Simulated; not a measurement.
Geometry relaxation of CH4Cl2FGe (part 2 of 2)

Continued. System: CH4Cl2FGe, multiplicity 2. Method: UKS PBE/def2-SVP. It belongs to a series of runs on one base structure; here: end point A relaxed.

Geometry of the input (Å):
```
Ge 0.0226  0.0385  -0.1590
H  -0.0130  -0.0225  1.3900
Cl 2.0399  0.0108  -0.9154
Cl -1.0096  1.7715  -0.9161
F  -0.7881  -1.3661  -0.8092
C  0.0008  0.0014  3.6983
H  -0.5901  -0.9191  3.8185
H  1.0952  -0.0493  3.8032
H  -0.5010  0.9753  3.8031
```

Trajectory as extended XYZ (Å, eV, eV/Å), 12 frames, from step=1 to step=12:
```
9
Properties=species:S:1:pos:R:3:forces:R:3 step=1 energy=-85342.85127
Ge    0.0226    0.0385   -0.1590   -0.0038  -0.0067   0.0391
H    -0.0130   -0.0225    1.3900    0.0002   0.0003   0.1784
Cl    2.0399    0.0108   -0.9154    0.0419  -0.0034  -0.0481
Cl   -1.0096    1.7715   -0.9161   -0.0239   0.0346  -0.0482
F    -0.7881   -1.3661   -0.8092   -0.0116  -0.0198  -0.0451
C     0.0008    0.0014    3.6983   -0.0011   0.0001   0.0921
H    -0.5901   -0.9191    3.8185    0.0168   0.0255  -0.0542
H     1.0952   -0.0493    3.8032   -0.0342   0.0009  -0.0568
H    -0.5010    0.9753    3.8031    0.0157  -0.0316  -0.0571
9
Properties=species:S:1:pos:R:3:forces:R:3 step=2 energy=-85342.86050
Ge    0.0206    0.0348   -0.0393   -0.0025  -0.0035  -0.2061
H    -0.0219   -0.0380    1.5167   -0.0016  -0.0028   0.2093
Cl    2.0332    0.0096   -0.8172    0.0599   0.0046   0.0078
Cl   -1.0071    1.7652   -0.8179   -0.0256   0.0546   0.0079
F    -0.7817   -1.3544   -0.7357   -0.0270  -0.0473   0.0286
C     0.0022    0.0038    3.6346    0.0549   0.0969  -0.2673
H    -0.5916   -0.9214    3.6965    0.0510   0.0786   0.0692
H     1.1054   -0.0452    3.6390   -0.1919  -0.0003   0.0750
H    -0.5024    0.9863    3.6367    0.0829  -0.1807   0.0755
9
Properties=species:S:1:pos:R:3:forces:R:3 step=3 energy=-85342.88154
Ge    0.0204    0.0344   -0.0099   -0.0013  -0.0013  -0.3194
H    -0.0221   -0.0384    1.5498   -0.0014  -0.0023   0.4115
Cl    2.0330    0.0093   -0.7908    0.0822   0.0041  -0.0005
Cl   -1.0071    1.7649   -0.7915   -0.0371   0.0737  -0.0004
F    -0.7816   -1.3541   -0.7091   -0.0376  -0.0658   0.0182
C     0.0016    0.0027    3.5502    0.0179   0.0302  -0.1871
H    -0.5887   -0.9169    3.6814    0.0304   0.0461   0.0228
H     1.0999   -0.0433    3.6180   -0.0753  -0.0109   0.0274
H    -0.4985    0.9819    3.6154    0.0222  -0.0738   0.0275
9
Properties=species:S:1:pos:R:3:forces:R:3 step=4 energy=-85343.02293
Ge    0.0203    0.0344    0.0585   -0.0013  -0.0014  -0.3414
H    -0.0219   -0.0380    1.6931    0.0089   0.0163   1.2050
Cl    2.0343    0.0089   -0.7325    0.1880  -0.0034  -0.0345
Cl   -1.0078    1.7660   -0.7332   -0.0965   0.1615  -0.0344
F    -0.7818   -1.3542   -0.6454   -0.0857  -0.1490  -0.0177
C    -0.0007   -0.0012    3.3554   -0.0399  -0.0719  -0.4675
H    -0.5832   -0.9087    3.6252    0.1615   0.2506  -0.1413
H     1.0904   -0.0408    3.5479   -0.2132  -0.0096  -0.0852
H    -0.4928    0.9740    3.5445    0.0782  -0.1931  -0.0830
9
Properties=species:S:1:pos:R:3:forces:R:3 step=5 energy=-85343.53695
Ge    0.0211    0.0358    0.0335    0.0157   0.0272  -0.2573
H    -0.0194   -0.0336    1.8877    0.0093   0.0180   2.5495
Cl    2.0506    0.0082   -0.7467    0.2561  -0.0187  -0.0902
Cl   -1.0166    1.7799   -0.7474   -0.1440   0.2127  -0.0903
F    -0.7879   -1.3648   -0.6479   -0.1187  -0.2058  -0.0867
C    -0.0026   -0.0044    3.2498   -0.0665  -0.1197  -1.3650
H    -0.5781   -0.9010    3.6100    0.3082   0.4801  -0.2998
H     1.0787   -0.0422    3.5388   -0.4542   0.0086  -0.1825
H    -0.4891    0.9627    3.5356    0.1941  -0.4024  -0.1776
9
Properties=species:S:1:pos:R:3:forces:R:3 step=6 energy=-85343.79271
Ge    0.0197    0.0334    0.0152    0.0303   0.0520  -0.6544
H    -0.0198   -0.0341    2.0828   -0.0783  -0.1331  -2.2608
Cl    2.0702    0.0056   -0.7462    0.1503  -0.0217  -0.0710
Cl   -1.0287    1.7955   -0.7469   -0.0940   0.1198  -0.0711
F    -0.7949   -1.3768   -0.6547   -0.0709  -0.1232  -0.0836
C    -0.0038   -0.0065    3.1274    0.0530   0.0871   4.8098
H    -0.5659   -0.8820    3.5921    0.4229   0.6584  -0.6441
H     1.0603   -0.0410    3.5235   -0.7363   0.0184  -0.5152
H    -0.4804    0.9465    3.5203    0.3229  -0.6576  -0.5094
9
Properties=species:S:1:pos:R:3:forces:R:3 step=7 energy=-85344.08497
Ge    0.0336    0.0575   -0.1772   -0.0279  -0.0484   0.2448
H    -0.0265   -0.0457    2.1642   -0.0097  -0.0155   0.3327
Cl    2.1079    0.0117   -0.8832    0.0181  -0.0312  -0.1529
Cl   -1.0421    1.8313   -0.8839   -0.0361   0.0002  -0.1530
F    -0.8070   -1.3980   -0.7218    0.0479   0.0829  -0.1663
C    -0.0081   -0.0139    3.2891    0.0192   0.0315  -0.1360
H    -0.5642   -0.8802    3.6852   -0.0452  -0.0709  -0.0047
H     1.0435   -0.0496    3.6220    0.0634  -0.0040   0.0174
H    -0.4804    0.9274    3.6191   -0.0297   0.0554   0.0180
9
Properties=species:S:1:pos:R:3:forces:R:3 step=8 energy=-85344.14042
Ge    0.0497    0.0855   -0.2669   -0.0007  -0.0013  -0.1314
H    -0.0624   -0.1086    2.3086   -0.0043  -0.0066  -0.1198
Cl    2.0827    0.0178   -1.0814    0.0259   0.0018   0.0131
Cl   -1.0246    1.8124   -1.0822   -0.0113   0.0232   0.0131
F    -0.7736   -1.3404   -0.8943   -0.0137  -0.0236   0.0186
C    -0.0157   -0.0273    3.4121    0.0169   0.0286   0.2621
H    -0.5629   -0.8770    3.8614    0.0060   0.0083  -0.0198
H     1.0433   -0.0493    3.7317   -0.0192  -0.0090  -0.0177
H    -0.4798    0.9273    3.7244    0.0005  -0.0215  -0.0182
9
Properties=species:S:1:pos:R:3:forces:R:3 step=9 energy=-85344.14690
Ge    0.0584    0.1006   -0.3406   -0.0067  -0.0115  -0.0160
H    -0.0578   -0.1007    2.3588   -0.0065  -0.0107  -0.3112
Cl    2.0916    0.0204   -1.1551   -0.0063  -0.0046  -0.0101
Cl   -1.0268    1.8214   -1.1558   -0.0008  -0.0077  -0.0100
F    -0.7761   -1.3445   -0.9095    0.0126   0.0217  -0.0125
C    -0.0181   -0.0315    3.4563    0.0090   0.0160   0.4430
H    -0.5687   -0.8871    3.8945    0.0339   0.0520  -0.0336
H     1.0389   -0.0576    3.7856   -0.0509  -0.0065  -0.0248
H    -0.4848    0.9195    3.7793    0.0157  -0.0487  -0.0249
9
Properties=species:S:1:pos:R:3:forces:R:3 step=10 energy=-85344.15282
Ge    0.0648    0.1115   -0.4138   -0.0292  -0.0503  -0.0571
H    -0.0395   -0.0691    2.4137    0.0127   0.0219   0.0990
Cl    2.0888    0.0177   -1.2515   -0.0232  -0.0009   0.0107
Cl   -1.0277    1.8177   -1.2522    0.0109  -0.0206   0.0108
F    -0.7745   -1.3418   -0.9608    0.0398   0.0687   0.0227
C    -0.0185   -0.0322    3.5261   -0.0263  -0.0397  -0.1366
H    -0.5771   -0.9018    3.9201    0.0145   0.0229   0.0186
H     1.0318   -0.0693    3.8677    0.0130  -0.0083   0.0165
H    -0.4913    0.9077    3.8643   -0.0122   0.0063   0.0154
9
Properties=species:S:1:pos:R:3:forces:R:3 step=11 energy=-85344.15387
Ge    0.0659    0.1134   -0.4437   -0.0171  -0.0295  -0.0393
H    -0.0279   -0.0490    2.4379    0.0102   0.0172   0.0212
Cl    2.0876    0.0146   -1.2852   -0.0204   0.0011   0.0095
Cl   -1.0299    1.8150   -1.2859    0.0112  -0.0172   0.0095
F    -0.7740   -1.3409   -0.9823    0.0248   0.0429   0.0149
C    -0.0183   -0.0317    3.5481   -0.0192  -0.0287  -0.0438
H    -0.5804   -0.9075    3.9232    0.0149   0.0236   0.0131
H     1.0282   -0.0751    3.9015    0.0023  -0.0070   0.0079
H    -0.4946    0.9018    3.8999   -0.0066  -0.0026   0.0070
9
Properties=species:S:1:pos:R:3:forces:R:3 step=12 energy=-85344.15438
Ge    0.0645    0.1110   -0.4713    0.0012   0.0020  -0.0073
H    -0.0087   -0.0153    2.4585    0.0062   0.0102   0.0082
Cl    2.0848    0.0103   -1.3134   -0.0102   0.0008   0.0037
Cl   -1.0321    1.8104   -1.3140    0.0058  -0.0084   0.0037
F    -0.7752   -1.3430   -1.0047    0.0024   0.0042   0.0005
C    -0.0170   -0.0295    3.5679   -0.0131  -0.0178  -0.0034
H    -0.5845   -0.9147    3.9126    0.0174   0.0281   0.0011
H     1.0237   -0.0828    3.9384   -0.0095  -0.0054  -0.0029
H    -0.4989    0.8940    3.9396   -0.0002  -0.0135  -0.0037
```

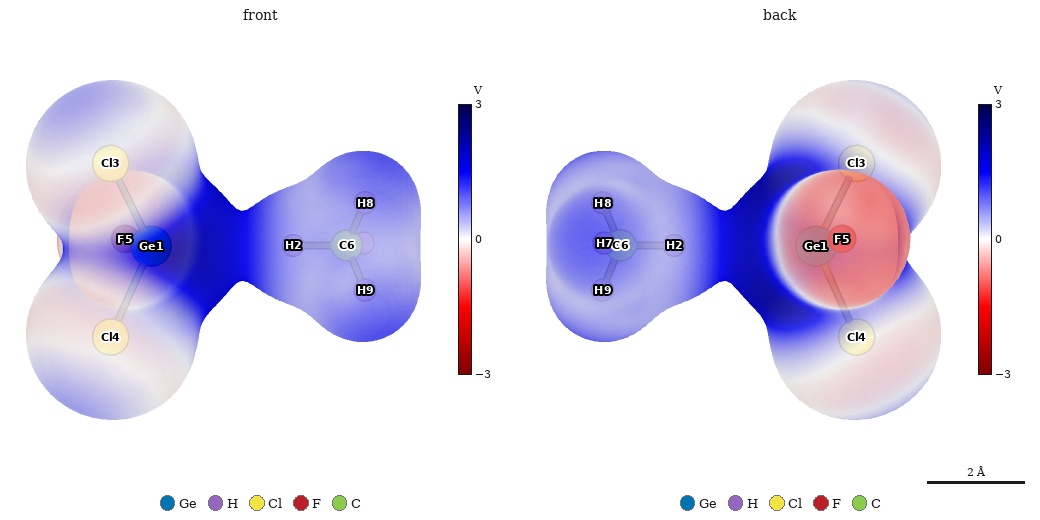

The electrostatic potential painted on the density surface at 0.004 e/bohr³, seen face on and from behind; the colour scale runs from red (negative) to blue (positive). A positive charge is drawn to the negative regions and a negative charge to the positive ones.

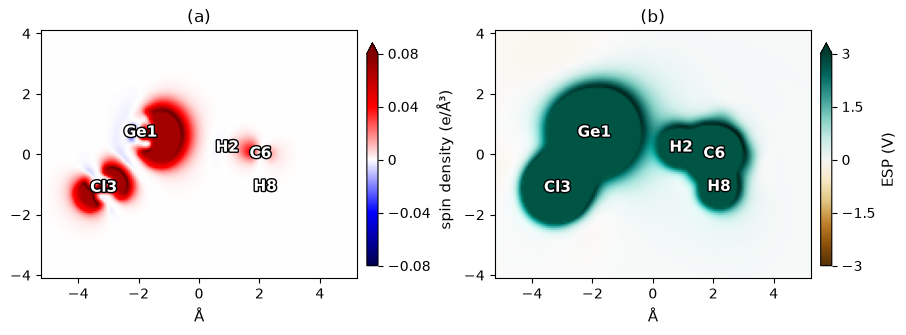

(a) spin density (α minus β); (b) electrostatic potential on the plane of atoms H2, C6 and H8. Atoms in the plane: Ge, H, Cl and C. The unpaired spin (1 electron) lies mostly on Ge1 (about 0.5), Cl3 (about 0.2), Cl4 (about 0.2) and F5 (about 0.1), in electrons by Hirshfeld's partition. The potential has no marked negative region in this plane.

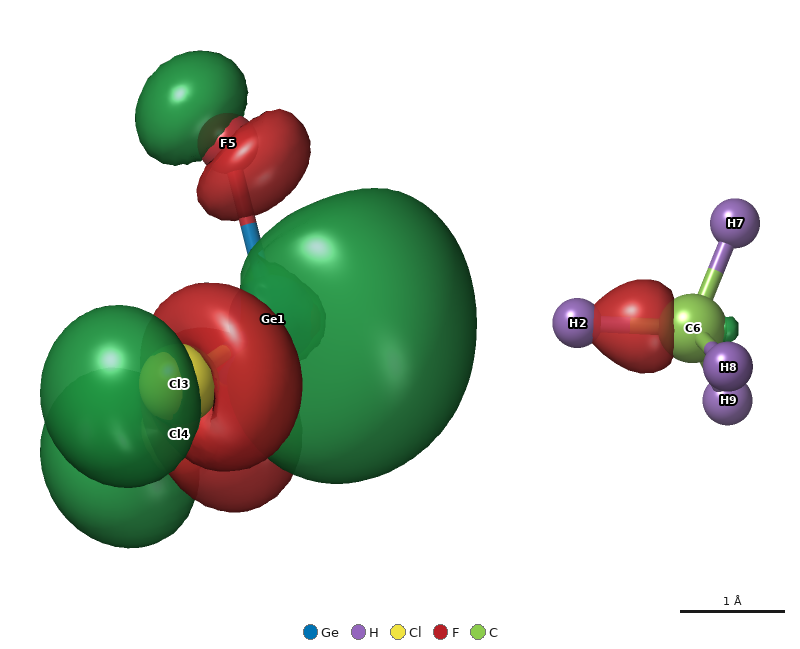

One frontier orbital at ±0.1 Å⁻³ᐟ² (green and red are the two phases), seen from the side. The LUMO (β), at −5.53 eV. It lies mainly on Ge1 (50 %), Cl3 (20 %), Cl4 (20 %) and F5 (10 %).

Key numbers:

| quantity | value |
| --- | --- |
| outcome | converged |
| total energy | −85344.1544 eV |
| mean-field energy | −85344.1544 eV |
| ⟨S²⟩ | 0.752 |
| largest force (length of the vector) at the end | 0.033 eV/Å |
| wall time | 26 s (CPU time 97 s) |
| peak memory | 0.18 GiB |

Hardware used: 4 threads of Arm Neoverse V2. The host was shared with other jobs. The program was a development build.
